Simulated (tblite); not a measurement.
Frequency calculation, with input and output: C$_{4}$H$_{14}$B$_{3}$N$_{3}$

- system: C$_{4}$H$_{14}$B$_{3}$N$_{3}$, SMILES CCCN1BNB(C)NB1
- method: GFN2-xTB harmonic vibrations, gas phase (tblite 0.8.0)

It belongs to a series of runs on one base structure; here: CH2 inserted into a C-N bond.

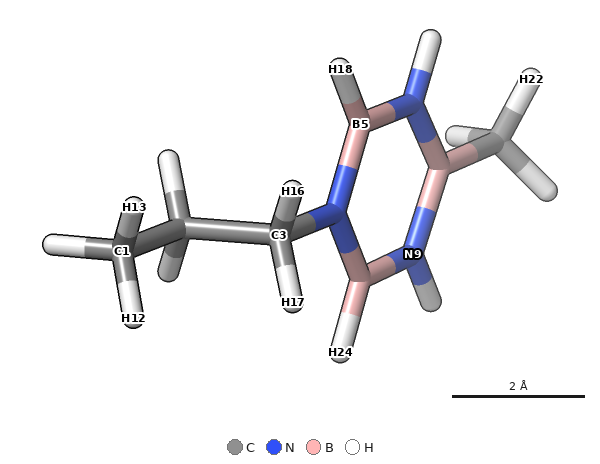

*The structure (stick view, seen at a tilt; atoms are numbered from 1 in the order of the input).*

Input:
```
{"job": {"kind": "ir", "xc": "GFN2-xTB", "basis": "xTB"}, "charge": 0, "multiplicity": 1}
C     -3.927828     0.336967    -0.283995
C     -2.421896     0.556197    -0.215880
C     -1.673719    -0.729594     0.151469
N     -0.238269    -0.506211     0.215949
B      0.352315    -0.082285     1.436249
N      1.743377     0.181543     1.453764
B      2.579684     0.047907     0.315829
C      4.139621     0.366333     0.360489
N      1.935051    -0.373681    -0.875959
B      0.549911    -0.654706    -0.956699
H     -4.436585     1.262964    -0.540452
H     -4.170338    -0.409109    -1.037389
H     -4.307765    -0.009780     0.674372
H     -2.189040     1.320683     0.528584
H     -2.054008     0.909492    -1.181552
H     -2.031594    -1.086459     1.121926
H     -1.890836    -1.496624    -0.598202
H     -0.293406     0.037259     2.411460
H      2.160780     0.475702     2.323609
H      4.339476     1.356484    -0.047655
H      4.718214    -0.337957    -0.234137
H      4.542503     0.352102     1.370862
H      2.493766    -0.485035    -1.708366
H      0.068850    -1.012427    -1.968155
```

The first line tells a small driver script what to run in tblite; the rest is the geometry in Å.

Hardware: 1 CPU thread, shared host.

Launch command:
```bash
OMP_NUM_THREADS=1 python <driver script> task.json out
```

Log:
```
mode    cm-1     km/mol
  1      17.8      0.39
  2      47.9      0.13
  3      60.7      0.19
  4      76.5      0.00
  5     150.0      0.19
  6     222.2      0.00
  7     244.1      0.16
  8     265.9      0.00
  9     283.9      0.01
 10     289.7      0.03
 11     365.1      0.73
 12     394.1      0.86
 13     477.6      1.50
 14     507.2     16.46
 15     522.7      2.53
 16     678.0      0.22
 17     703.3      1.97
 18     709.3      0.06
 19     759.2      3.53
 20     786.7      6.28
 21     801.1    255.41
 22     803.1      0.41
 23     867.2      5.39
 24     877.7    133.31
 25     902.5      1.03
 26     905.1      4.17
 27     937.4     11.83
 28    1012.4      0.22
 29    1053.1     26.40
 30    1077.1      1.06
 31    1090.3      0.05
 32    1116.4      0.10
 33    1130.6     12.24
 34    1173.0      1.23
 35    1192.7      7.47
 36    1213.8      2.42
 37    1238.9      3.37
 38    1271.2      0.30
 39    1293.2     21.18
 40    1294.6      5.10
 41    1346.8     33.16
 42    1358.7      0.56
 43    1396.7     26.65
 44    1401.2    468.75
 45    1411.9      0.51
 46    1427.1    917.60
 47    1483.4      0.00
 48    1496.4      0.06
 49    1502.5      2.20
 50    1505.9      2.18
 51    1508.3      0.34
 52    1511.1      0.51
 53    2571.9    316.88
 54    2578.2     98.25
 55    2933.4     29.55
 56    2947.7     54.43
 57    2974.2     46.02
 58    2987.0     36.08
 59    3007.8     48.09
 60    3023.7     51.71
 61    3032.6     34.19
 62    3033.2     54.44
 63    3035.8     50.84
 64    3041.1     33.29
 65    3459.5      4.26
 66    3460.6      1.38
```

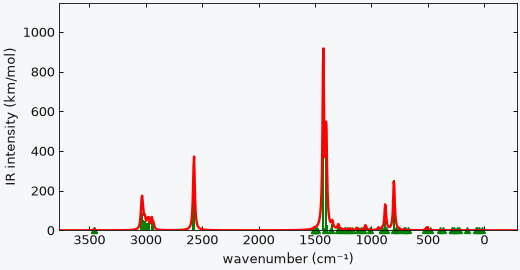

*Harmonic infrared spectrum, unscaled: sticks (degenerate modes added up, dark ones marked on the axis) with a Lorentzian envelope of 16 cm⁻¹ full width, scaled to the tallest stick.*

66 modes from 18 to 3461 cm⁻¹, none imaginary. The strongest line is at 1427 cm⁻¹ (918 km/mol).

Key numbers:

```csv
quantity,value
outcome,converged
total energy,−772.1546 eV
zero-point energy,126.1590 kcal/mol
wall time,1.1 s
peak memory,0.18 GiB
```

Hardware used: one thread of Arm Neoverse V1. The machine was shared with other jobs.
